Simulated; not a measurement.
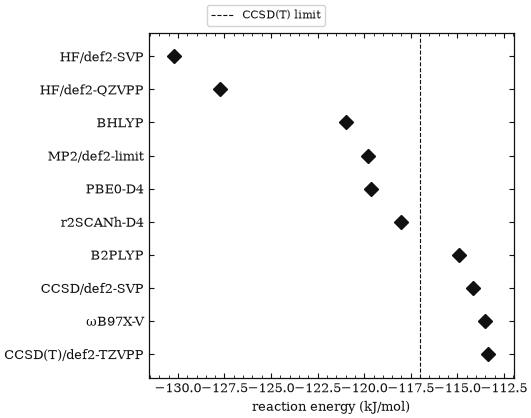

Electronic reaction energy of C₂H₄F₂Se (CC(F)(F)[SeH]) + SiNH₄F (N[SiH2]F) → SiNH₄SeF (N[SiH](F)[SeH]) + C₂H₄F₂ (CC(F)F) (SMILES in brackets) at several levels (functionals in def2-TZVPP unless a basis is named), isolated molecules at PBE0-D4 triple-zeta geometries, minima by their frequencies, no zero-point or thermal terms. The line is frozen-core CCSD(T) at the basis limit (MP2 extrapolated from triple and quadruple zeta, plus CCSD(T) less MP2 in a smaller set). B2PLYP holds a correlation term that converges slowly with the basis, so part of the distance to the limit is basis error. No dispersion term is added to BHLYP and B2PLYP. The distance of HF/def2-SVP, CCSD/def2-SVP and CCSD(T)/def2-TZVPP to the limit includes basis error.

### What range do the values span, the line included?

From −130.2 kJ/mol (HF/def2-SVP) to −113.3 kJ/mol (CCSD(T)/def2-TZVPP).

### Give the values.

```csv
level,kJ/mol,less CCSD(T) limit
HF/def2-SVP,−130.2,−13.2
HF/def2-QZVPP,−127.7,−10.7
BHLYP,−121.0,−4.0
MP2/def2-limit,−119.8,−2.8
PBE0-D4,−119.6,−2.6
r2SCANh-D4,−118.0,−1.0
B2PLYP,−114.9,2.1
CCSD/def2-SVP,−114.2,2.8
ωB97X-V,−113.5,3.5
CCSD(T)/def2-TZVPP,−113.3,3.7
CCSD(T) limit,−117.0,0.0
```

Caveats: no scalar relativity up to krypton; outer-core shells are correlated without core-valence functions, which makes the correlated values less sure.
